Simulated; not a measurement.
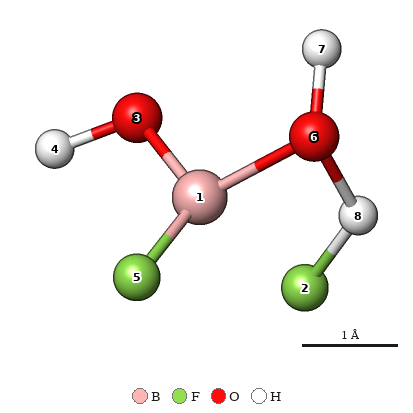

The input geometry (ball-and-stick view, seen at a tilt; atoms are numbered from 1 in the order of the input). Bond lengths as drawn: B–F 1.34 Å, B–O 1.37 to 1.50 Å, F–H 1.15 Å and H–O 0.96 to 1.23 Å.

**BH3O2F2: molecular dynamics (part 1 of 4)**

System: BH3O2F2.
Method: RKS CAM-B3LYP-D4/def2-SVP.

It belongs to a series of runs on one base structure; here: dynamics from the highest image of the converged band. Figures and captions count atoms from 1; the log counts them from 0 in places.

Input:
```yaml
crystal:
  periodic: [false, false, false]
  atoms:
    - { symbol: B, position_ang: [0.082097, 0.254804, 0.072112] }
    - { symbol: F, position_ang: [-0.296129, -0.367049, 1.578324] }
    - { symbol: O, position_ang: [1.366382, -0.050253, -0.279462] }
    - { symbol: H, position_ang: [1.427323, -0.808464, -0.86985] }
    - { symbol: F, position_ang: [-0.952453, -0.072707, -0.709512] }
    - { symbol: O, position_ang: [-0.028832, 1.586833, 0.742879] }
    - { symbol: H, position_ang: [0.833398, 2.025023, 0.772156] }
    - { symbol: H, position_ang: [-0.232483, 0.776511, 1.646853] }
basis:
  gaussian: { orbitals: def2-SVP }
hamiltonian:
  xc: cam_b3lyp
  dispersion: d4
md:
  timestep: 0.5
  n_steps: 200
  ensemble: nve
  temperature: 100.0
  initial_velocities: maxwell_boltzmann
  seed: 10203
```

Run as:
```bash
dft run input.yaml --threads 2 --pin off --max-ram 3072MiB --backend cpu --events-out ev --progress --plain --runs-dir out
```

What the program printed:
```
Engine: dft, aarch64-unknown-linux-gnu
Functional definition: CAM-B3LYP
  parameter alpha = 0.19
  parameter beta = 0.46
  parameter omega = 0.33/bohr
  parameter ac = 0.81
  exchange = (1 - alpha - beta)*b88_x + beta*b88_x_sr(omega) + alpha*exact_x + beta*exact_x_lr(omega)
  correlation = (1 - ac)*vwn5_c + ac*lyp_c
894 factors; integrals over basis functions are off by at most 3.3e-4 eV
229 factors; integrals over basis functions are off by at most 8.5e-7 eV
mean field evaluation 1: about -10240.0840 eV, gradient 6.2e1 eV
mean field evaluation 2: about -10239.2611 eV, gradient 6.7e1 eV
mean field evaluation 4: about -10246.2359 eV, gradient 2.1e0 eV
mean field evaluation 8: about -10246.2826 eV, gradient 1.1e-1 eV
mean field evaluation 16: about -10246.2826 eV, gradient 1.9e-5 eV
mean field -10246.28259189 eV, -376.5439400722 hartree, gradient 1.9e-5 eV, S^2 0.000000; 0 other end points of the search recorded, 0 dependent functions left out
the calculation of the forces begins
reference -10246.28268152 eV, -376.5439433659 hartree; 21, 21 occupied and 64, 64 virtual orbitals, 894 factors
md step     0: t =     0.00 fs  T =   100.0 K  F+E_penalty+E_count = -10246.36777598 eV  E_kin = 0.077556 eV  conserved = -10246.29021998 eV  (27 SCF iters)
these checks for a lower state are left out or cut short: starts, cluster_reference, orbital_swaps, neighbouring_geometries, increment
894 factors; integrals over basis functions are off by at most 3.3e-4 eV
229 factors; integrals over basis functions are off by at most 8.5e-7 eV
mean field -10246.28140333 eV, -376.5438963934 hartree, gradient 2.4e-5 eV, S^2 0.000000; 0 other end points of the search recorded, 0 dependent functions left out
the calculation of the forces begins
reference -10246.28149299 eV, -376.5438996884 hartree; 21, 21 occupied and 64, 64 virtual orbitals, 894 factors
md step     1: t =     0.50 fs  T =    98.5 K  F+E_penalty+E_count = -10246.36658527 eV  E_kin = 0.076385 eV  conserved = -10246.29020062 eV  (31 SCF iters)
[... from here on the SCF iterations and repeated set-up lines of each step are left out, up to the last step ...]
md step     2: t =     1.00 fs  T =    94.3 K  F+E_penalty+E_count = -10246.36329497 eV  E_kin = 0.073137 eV  conserved = -10246.29015816 eV  (31 SCF iters)
md step     3: t =     1.50 fs  T =    88.3 K  F+E_penalty+E_count = -10246.35856214 eV  E_kin = 0.068454 eV  conserved = -10246.29010853 eV  (31 SCF iters)
md step     4: t =     2.00 fs  T =    81.3 K  F+E_penalty+E_count = -10246.35315710 eV  E_kin = 0.063088 eV  conserved = -10246.29006874 eV  (31 SCF iters)
md step     5: t =     2.50 fs  T =    74.3 K  F+E_penalty+E_count = -10246.34770135 eV  E_kin = 0.057652 eV  conserved = -10246.29004896 eV  (31 SCF iters)
md step     6: t =     3.00 fs  T =    67.6 K  F+E_penalty+E_count = -10246.34250718 eV  E_kin = 0.052457 eV  conserved = -10246.29004987 eV  (31 SCF iters)
md step     7: t =     3.50 fs  T =    61.3 K  F+E_penalty+E_count = -10246.33756595 eV  E_kin = 0.047503 eV  conserved = -10246.29006282 eV  (32 SCF iters)
md step     8: t =     4.00 fs  T =    54.9 K  F+E_penalty+E_count = -10246.33268227 eV  E_kin = 0.042608 eV  conserved = -10246.29007408 eV  (33 SCF iters)
md step     9: t =     4.50 fs  T =    48.5 K  F+E_penalty+E_count = -10246.32769259 eV  E_kin = 0.037622 eV  conserved = -10246.29007021 eV  (32 SCF iters)
md step    10: t =     5.00 fs  T =    42.1 K  F+E_penalty+E_count = -10246.32266990 eV  E_kin = 0.032624 eV  conserved = -10246.29004597 eV  (24 SCF iters)
md step    11: t =     5.50 fs  T =    36.1 K  F+E_penalty+E_count = -10246.31799963 eV  E_kin = 0.027991 eV  conserved = -10246.29000876 eV  (24 SCF iters)
md step    12: t =     6.00 fs  T =    31.3 K  F+E_penalty+E_count = -10246.31426157 eV  E_kin = 0.024285 eV  conserved = -10246.28997625 eV  (24 SCF iters)
md step    13: t =     6.50 fs  T =    28.4 K  F+E_penalty+E_count = -10246.31195742 eV  E_kin = 0.021991 eV  conserved = -10246.28996666 eV  (23 SCF iters)
md step    14: t =     7.00 fs  T =    27.4 K  F+E_penalty+E_count = -10246.31123339 eV  E_kin = 0.021246 eV  conserved = -10246.28998714 eV  (24 SCF iters)
md step    15: t =     7.50 fs  T =    28.0 K  F+E_penalty+E_count = -10246.31177340 eV  E_kin = 0.021745 eV  conserved = -10246.29002826 eV  (24 SCF iters)
md step    16: t =     8.00 fs  T =    29.5 K  F+E_penalty+E_count = -10246.31294220 eV  E_kin = 0.022873 eV  conserved = -10246.29006961 eV  (25 SCF iters)
md step    17: t =     8.50 fs  T =    31.0 K  F+E_penalty+E_count = -10246.31409768 eV  E_kin = 0.024006 eV  conserved = -10246.29009174 eV  (24 SCF iters)
md step    18: t =     9.00 fs  T =    32.0 K  F+E_penalty+E_count = -10246.31489197 eV  E_kin = 0.024806 eV  conserved = -10246.29008617 eV  (24 SCF iters)
md step    19: t =     9.50 fs  T =    32.7 K  F+E_penalty+E_count = -10246.31540581 eV  E_kin = 0.025348 eV  conserved = -10246.29005822 eV  (27 SCF iters)
md step    20: t =    10.00 fs  T =    33.6 K  F+E_penalty+E_count = -10246.31607053 eV  E_kin = 0.026048 eV  conserved = -10246.29002250 eV  (24 SCF iters)
md step    21: t =    10.50 fs  T =    35.4 K  F+E_penalty+E_count = -10246.31744217 eV  E_kin = 0.027447 eV  conserved = -10246.28999555 eV  (24 SCF iters)
md step    22: t =    11.00 fs  T =    38.6 K  F+E_penalty+E_count = -10246.31994291 eV  E_kin = 0.029954 eV  conserved = -10246.28998895 eV  (23 SCF iters)
md step    23: t =    11.50 fs  T =    43.4 K  F+E_penalty+E_count = -10246.32367781 eV  E_kin = 0.033672 eV  conserved = -10246.29000540 eV  (31 SCF iters)
md step    24: t =    12.00 fs  T =    49.5 K  F+E_penalty+E_count = -10246.32839258 eV  E_kin = 0.038355 eV  conserved = -10246.29003778 eV  (32 SCF iters)
md step    25: t =    12.50 fs  T =    56.1 K  F+E_penalty+E_count = -10246.33358576 eV  E_kin = 0.043514 eV  conserved = -10246.29007194 eV  (32 SCF iters)
md step    26: t =    13.00 fs  T =    62.7 K  F+E_penalty+E_count = -10246.33873256 eV  E_kin = 0.048641 eV  conserved = -10246.29009199 eV  (32 SCF iters)
md step    27: t =    13.50 fs  T =    68.9 K  F+E_penalty+E_count = -10246.34353123 eV  E_kin = 0.053443 eV  conserved = -10246.29008788 eV  (32 SCF iters)
md step    28: t =    14.00 fs  T =    74.8 K  F+E_penalty+E_count = -10246.34805602 eV  E_kin = 0.057995 eV  conserved = -10246.29006124 eV  (32 SCF iters)
md step    29: t =    14.50 fs  T =    80.8 K  F+E_penalty+E_count = -10246.35272870 eV  E_kin = 0.062703 eV  conserved = -10246.29002562 eV  (32 SCF iters)
md step    30: t =    15.00 fs  T =    87.8 K  F+E_penalty+E_count = -10246.35810872 eV  E_kin = 0.068110 eV  conserved = -10246.28999916 eV  (31 SCF iters)
md step    31: t =    15.50 fs  T =    96.2 K  F+E_penalty+E_count = -10246.36461657 eV  E_kin = 0.074623 eV  conserved = -10246.28999311 eV  (31 SCF iters)
md step    32: t =    16.00 fs  T =   106.2 K  F+E_penalty+E_count = -10246.37236307 eV  E_kin = 0.082359 eV  conserved = -10246.29000425 eV  (31 SCF iters)
md step    33: t =    16.50 fs  T =   117.6 K  F+E_penalty+E_count = -10246.38119819 eV  E_kin = 0.091181 eV  conserved = -10246.29001720 eV  (31 SCF iters)
md step    34: t =    17.00 fs  T =   130.1 K  F+E_penalty+E_count = -10246.39094491 eV  E_kin = 0.100930 eV  conserved = -10246.29001495 eV  (31 SCF iters)
md step    35: t =    17.50 fs  T =   144.0 K  F+E_penalty+E_count = -10246.40166122 eV  E_kin = 0.111671 eV  conserved = -10246.28999017 eV  (31 SCF iters)
md step    36: t =    18.00 fs  T =   159.6 K  F+E_penalty+E_count = -10246.41376020 eV  E_kin = 0.123811 eV  conserved = -10246.28994930 eV  (31 SCF iters)
md step    37: t =    18.50 fs  T =   177.9 K  F+E_penalty+E_count = -10246.42791478 eV  E_kin = 0.138004 eV  conserved = -10246.28991099 eV  (28 SCF iters)
md step    38: t =    19.00 fs  T =   199.7 K  F+E_penalty+E_count = -10246.44478289 eV  E_kin = 0.154886 eV  conserved = -10246.28989719 eV  (32 SCF iters)
md step    39: t =    19.50 fs  T =   225.3 K  F+E_penalty+E_count = -10246.46467421 eV  E_kin = 0.174749 eV  conserved = -10246.28992526 eV  (31 SCF iters)
md step    40: t =    20.00 fs  T =   254.4 K  F+E_penalty+E_count = -10246.48729280 eV  E_kin = 0.197293 eV  conserved = -10246.29000006 eV  (31 SCF iters)
md step    41: t =    20.50 fs  T =   285.7 K  F+E_penalty+E_count = -10246.51167755 eV  E_kin = 0.221571 eV  conserved = -10246.29010669 eV  (30 SCF iters)
md step    42: t =    21.00 fs  T =   317.5 K  F+E_penalty+E_count = -10246.53643170 eV  E_kin = 0.246220 eV  conserved = -10246.29021124 eV  (30 SCF iters)
md step    43: t =    21.50 fs  T =   348.1 K  F+E_penalty+E_count = -10246.56024603 eV  E_kin = 0.269980 eV  conserved = -10246.29026618 eV  (30 SCF iters, 3 dispersion substeps)
md step    44: t =    22.00 fs  T =   377.0 K  F+E_penalty+E_count = -10246.58259737 eV  E_kin = 0.292366 eV  conserved = -10246.29023117 eV  (30 SCF iters, 3 dispersion substeps)
md step    45: t =    22.50 fs  T =   405.1 K  F+E_penalty+E_count = -10246.60430544 eV  E_kin = 0.314202 eV  conserved = -10246.29010390 eV  (30 SCF iters, 3 dispersion substeps)
md step    46: t =    23.00 fs  T =   435.2 K  F+E_penalty+E_count = -10246.62750075 eV  E_kin = 0.337559 eV  conserved = -10246.28994147 eV  (30 SCF iters, 3 dispersion substeps)
md step    47: t =    23.50 fs  T =   470.5 K  F+E_penalty+E_count = -10246.65471723 eV  E_kin = 0.364870 eV  conserved = -10246.28984678 eV  (30 SCF iters, 3 dispersion substeps)
md step    48: t =    24.00 fs  T =   512.5 K  F+E_penalty+E_count = -10246.68737172 eV  E_kin = 0.397466 eV  conserved = -10246.28990553 eV  (30 SCF iters, 3 dispersion substeps)
md step    49: t =    24.50 fs  T =   560.1 K  F+E_penalty+E_count = -10246.72454413 eV  E_kin = 0.434424 eV  conserved = -10246.29012003 eV  (32 SCF iters, 3 dispersion substeps)
md step    50: t =    25.00 fs  T =   609.4 K  F+E_penalty+E_count = -10246.76300315 eV  E_kin = 0.472605 eV  conserved = -10246.29039783 eV  (31 SCF iters, 3 dispersion substeps)
md step    51: t =    25.50 fs  T =   655.0 K  F+E_penalty+E_count = -10246.79860861 eV  E_kin = 0.507996 eV  conserved = -10246.29061249 eV  (30 SCF iters, 3 dispersion substeps)
md step    52: t =    26.00 fs  T =   693.1 K  F+E_penalty+E_count = -10246.82821490 eV  E_kin = 0.537534 eV  conserved = -10246.29068072 eV  (30 SCF iters, 3 dispersion substeps)
md step    53: t =    26.50 fs  T =   722.5 K  F+E_penalty+E_count = -10246.85094307 eV  E_kin = 0.560345 eV  conserved = -10246.29059838 eV  (30 SCF iters, 3 dispersion substeps)
md step    54: t =    27.00 fs  T =   745.1 K  F+E_penalty+E_count = -10246.86826246 eV  E_kin = 0.577836 eV  conserved = -10246.29042630 eV  (29 SCF iters, 3 dispersion substeps)
md step    55: t =    27.50 fs  T =   764.4 K  F+E_penalty+E_count = -10246.88306802 eV  E_kin = 0.592817 eV  conserved = -10246.29025073 eV  (29 SCF iters, 3 dispersion substeps)
md step    56: t =    28.00 fs  T =   784.2 K  F+E_penalty+E_count = -10246.89832220 eV  E_kin = 0.608171 eV  conserved = -10246.29015158 eV  (26 SCF iters, 3 dispersion substeps)
md step    57: t =    28.50 fs  T =   806.7 K  F+E_penalty+E_count = -10246.91578764 eV  E_kin = 0.625607 eV  conserved = -10246.29018024 eV  (29 SCF iters, 3 dispersion substeps)
md step    58: t =    29.00 fs  T =   831.5 K  F+E_penalty+E_count = -10246.93520174 eV  E_kin = 0.644853 eV  conserved = -10246.29034846 eV  (29 SCF iters, 3 dispersion substeps)
md step    59: t =    29.50 fs  T =   855.5 K  F+E_penalty+E_count = -10246.95408793 eV  E_kin = 0.663464 eV  conserved = -10246.29062354 eV  (29 SCF iters, 3 dispersion substeps)
md step    60: t =    30.00 fs  T =   873.4 K  F+E_penalty+E_count = -10246.96831021 eV  E_kin = 0.677388 eV  conserved = -10246.29092190 eV  (30 SCF iters, 3 dispersion substeps)
md step    61: t =    30.50 fs  T =   879.7 K  F+E_penalty+E_count = -10246.97340305 eV  E_kin = 0.682279 eV  conserved = -10246.29112369 eV  (30 SCF iters, 3 dispersion substeps)
md step    62: t =    31.00 fs  T =   870.8 K  F+E_penalty+E_count = -10246.96643765 eV  E_kin = 0.675323 eV  conserved = -10246.29111465 eV  (29 SCF iters, 3 dispersion substeps)
md step    63: t =    31.50 fs  T =   847.0 K  F+E_penalty+E_count = -10246.94773629 eV  E_kin = 0.656876 eV  conserved = -10246.29086042 eV  (29 SCF iters, 3 dispersion substeps)
md step    64: t =    32.00 fs  T =   813.4 K  F+E_penalty+E_count = -10246.92132105 eV  E_kin = 0.630854 eV  conserved = -10246.29046675 eV  (29 SCF iters, 3 dispersion substeps)
md step    65: t =    32.50 fs  T =   777.7 K  F+E_penalty+E_count = -10246.89326969 eV  E_kin = 0.603122 eV  conserved = -10246.29014726 eV  (29 SCF iters, 3 dispersion substeps)
md step    66: t =    33.00 fs  T =   745.9 K  F+E_penalty+E_count = -10246.86855756 eV  E_kin = 0.578485 eV  conserved = -10246.29007231 eV  (30 SCF iters, 3 dispersion substeps)
md step    67: t =    33.50 fs  T =   719.9 K  F+E_penalty+E_count = -10246.84857810 eV  E_kin = 0.558351 eV  conserved = -10246.29022669 eV  (29 SCF iters, 3 dispersion substeps)
md step    68: t =    34.00 fs  T =   697.5 K  F+E_penalty+E_count = -10246.83134882 eV  E_kin = 0.540919 eV  conserved = -10246.29042958 eV  (29 SCF iters, 3 dispersion substeps)
md step    69: t =    34.50 fs  T =   675.2 K  F+E_penalty+E_count = -10246.81413142 eV  E_kin = 0.523640 eV  conserved = -10246.29049186 eV  (29 SCF iters, 3 dispersion substeps)
md step    70: t =    35.00 fs  T =   652.3 K  F+E_penalty+E_count = -10246.79623451 eV  E_kin = 0.505888 eV  conserved = -10246.29034612 eV  (29 SCF iters, 3 dispersion substeps)
md step    71: t =    35.50 fs  T =   631.8 K  F+E_penalty+E_count = -10246.78007587 eV  E_kin = 0.490019 eV  conserved = -10246.29005640 eV  (29 SCF iters, 3 dispersion substeps)
md step    72: t =    36.00 fs  T =   619.6 K  F+E_penalty+E_count = -10246.77026919 eV  E_kin = 0.480519 eV  conserved = -10246.28974983 eV  (30 SCF iters, 3 dispersion substeps)
md step    73: t =    36.50 fs  T =   621.7 K  F+E_penalty+E_count = -10246.77168367 eV  E_kin = 0.482135 eV  conserved = -10246.28954818 eV  (30 SCF iters, 3 dispersion substeps)
md step    74: t =    37.00 fs  T =   642.1 K  F+E_penalty+E_count = -10246.78752171 eV  E_kin = 0.497990 eV  conserved = -10246.28953171 eV  (27 SCF iters, 3 dispersion substeps)
md step    75: t =    37.50 fs  T =   681.2 K  F+E_penalty+E_count = -10246.81802814 eV  E_kin = 0.528302 eV  conserved = -10246.28972643 eV  (30 SCF iters, 3 dispersion substeps)
md step    76: t =    38.00 fs  T =   734.9 K  F+E_penalty+E_count = -10246.86006543 eV  E_kin = 0.569963 eV  conserved = -10246.29010262 eV  (30 SCF iters, 3 dispersion substeps)
md step    77: t =    38.50 fs  T =   795.6 K  F+E_penalty+E_count = -10246.90761025 eV  E_kin = 0.617036 eV  conserved = -10246.29057396 eV  (30 SCF iters, 3 dispersion substeps)
md step    78: t =    39.00 fs  T =   853.8 K  F+E_penalty+E_count = -10246.95316624 eV  E_kin = 0.662161 eV  conserved = -10246.29100488 eV  (30 SCF iters, 3 dispersion substeps)
md step    79: t =    39.50 fs  T =   900.9 K  F+E_penalty+E_count = -10246.98993102 eV  E_kin = 0.698688 eV  conserved = -10246.29124337 eV  (30 SCF iters, 3 dispersion substeps)
md step    80: t =    40.00 fs  T =   932.2 K  F+E_penalty+E_count = -10247.01415029 eV  E_kin = 0.722958 eV  conserved = -10246.29119259 eV  (30 SCF iters, 3 dispersion substeps)
md step    81: t =    40.50 fs  T =   948.5 K  F+E_penalty+E_count = -10247.02653205 eV  E_kin = 0.735635 eV  conserved = -10246.29089655 eV  (31 SCF iters, 3 dispersion substeps)
md step    82: t =    41.00 fs  T =   955.3 K  F+E_penalty+E_count = -10247.03147394 eV  E_kin = 0.740914 eV  conserved = -10246.29055993 eV  (30 SCF iters, 3 dispersion substeps)
md step    83: t =    41.50 fs  T =   958.7 K  F+E_penalty+E_count = -10247.03394721 eV  E_kin = 0.743524 eV  conserved = -10246.29042349 eV  (31 SCF iters, 3 dispersion substeps)
md step    84: t =    42.00 fs  T =   961.1 K  F+E_penalty+E_count = -10247.03592406 eV  E_kin = 0.745353 eV  conserved = -10246.29057074 eV  (31 SCF iters, 3 dispersion substeps)
md step    85: t =    42.50 fs  T =   959.7 K  F+E_penalty+E_count = -10247.03513441 eV  E_kin = 0.744274 eV  conserved = -10246.29086041 eV  (30 SCF iters, 3 dispersion substeps)
md step    86: t =    43.00 fs  T =   949.1 K  F+E_penalty+E_count = -10247.02712120 eV  E_kin = 0.736063 eV  conserved = -10246.29105820 eV  (31 SCF iters, 3 dispersion substeps)
md step    87: t =    43.50 fs  T =   925.4 K  F+E_penalty+E_count = -10247.00873679 eV  E_kin = 0.717719 eV  conserved = -10246.29101729 eV  (31 SCF iters, 3 dispersion substeps)
md step    88: t =    44.00 fs  T =   889.3 K  F+E_penalty+E_count = -10246.98044330 eV  E_kin = 0.689699 eV  conserved = -10246.29074445 eV  (31 SCF iters, 3 dispersion substeps)
md step    89: t =    44.50 fs  T =   845.8 K  F+E_penalty+E_count = -10246.94632462 eV  E_kin = 0.655974 eV  conserved = -10246.29035058 eV  (31 SCF iters, 3 dispersion substeps)
md step    90: t =    45.00 fs  T =   802.6 K  F+E_penalty+E_count = -10246.91244077 eV  E_kin = 0.622469 eV  conserved = -10246.28997140 eV  (31 SCF iters, 3 dispersion substeps)
md step    91: t =    45.50 fs  T =   767.2 K  F+E_penalty+E_count = -10246.88470505 eV  E_kin = 0.594990 eV  conserved = -10246.28971536 eV  (30 SCF iters, 3 dispersion substeps)
md step    92: t =    46.00 fs  T =   744.6 K  F+E_penalty+E_count = -10246.86713531 eV  E_kin = 0.577492 eV  conserved = -10246.28964290 eV  (28 SCF iters, 3 dispersion substeps)
md step    93: t =    46.50 fs  T =   736.4 K  F+E_penalty+E_count = -10246.86086832 eV  E_kin = 0.571109 eV  conserved = -10246.28975981 eV  (30 SCF iters, 3 dispersion substeps)
md step    94: t =    47.00 fs  T =   740.2 K  F+E_penalty+E_count = -10246.86407632 eV  E_kin = 0.574063 eV  conserved = -10246.29001329 eV  (31 SCF iters, 3 dispersion substeps)
md step    95: t =    47.50 fs  T =   751.1 K  F+E_penalty+E_count = -10246.87283979 eV  E_kin = 0.582545 eV  conserved = -10246.29029463 eV  (30 SCF iters, 3 dispersion substeps)
md step    96: t =    48.00 fs  T =   763.9 K  F+E_penalty+E_count = -10246.88289663 eV  E_kin = 0.592434 eV  conserved = -10246.29046310 eV  (30 SCF iters, 3 dispersion substeps)
md step    97: t =    48.50 fs  T =   775.4 K  F+E_penalty+E_count = -10246.89181782 eV  E_kin = 0.601406 eV  conserved = -10246.29041181 eV  (31 SCF iters, 3 dispersion substeps)
md step    98: t =    49.00 fs  T =   787.1 K  F+E_penalty+E_count = -10246.90056387 eV  E_kin = 0.610406 eV  conserved = -10246.29015756 eV  (31 SCF iters, 3 dispersion substeps)
md step    99: t =    49.50 fs  T =   803.6 K  F+E_penalty+E_count = -10246.91310500 eV  E_kin = 0.623227 eV  conserved = -10246.28987795 eV  (30 SCF iters, 3 dispersion substeps)
md step   100: t =    50.00 fs  T =   830.2 K  F+E_penalty+E_count = -10246.93367434 eV  E_kin = 0.643864 eV  conserved = -10246.28981000 eV  (31 SCF iters, 3 dispersion substeps)
md step   101: t =    50.50 fs  T =   868.0 K  F+E_penalty+E_count = -10246.96322923 eV  E_kin = 0.673170 eV  conserved = -10246.29005921 eV  (30 SCF iters, 3 dispersion substeps)
md step   102: t =    51.00 fs  T =   912.1 K  F+E_penalty+E_count = -10246.99789492 eV  E_kin = 0.707388 eV  conserved = -10246.29050724 eV  (30 SCF iters, 3 dispersion substeps)
md step   103: t =    51.50 fs  T =   953.9 K  F+E_penalty+E_count = -10247.03070447 eV  E_kin = 0.739785 eV  conserved = -10246.29091990 eV  (30 SCF iters, 3 dispersion substeps)
```

Timing: the CAM-B3LYP-D4/def2-SVP dynamics run behind this (8 atoms in its input) took 6 min of wall time on 2 threads of Arm Neoverse V1, with a peak memory of 0.18 GiB. The host was shared, so the time is rough. The program was a development build.
